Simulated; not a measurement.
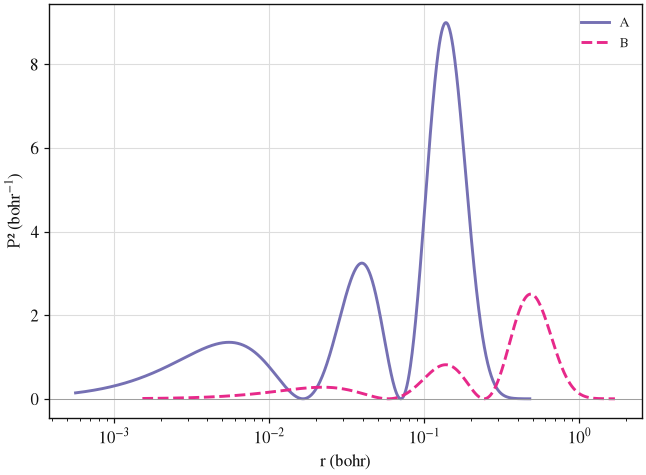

Two nuclei with the same 17 electrons, [Ne] 3s2 3p5 (high spin), were computed: Ac⁷²⁺; As¹⁶⁺. Method: scalar-relativistic Kohn-Sham, PBE, spin-polarised, spherical densities, point nucleus; computed with the in-house radial solver.

The plot shows P² of the 3s down orbital in both runs (large components where relativistic).

> Assign A and B.

A is Ac⁷²⁺ (⟨r⟩ = 0.146 bohr, eigenvalue −10.21 keV); B is As¹⁶⁺ (⟨r⟩ = 0.526 bohr, eigenvalue −668.5 eV). The larger nuclear charge pulls the orbital in.

Timing: of two timed runs behind this, the shorter took 0.13 s of wall time and the longer 0.14 s, on one thread (processor not recorded).
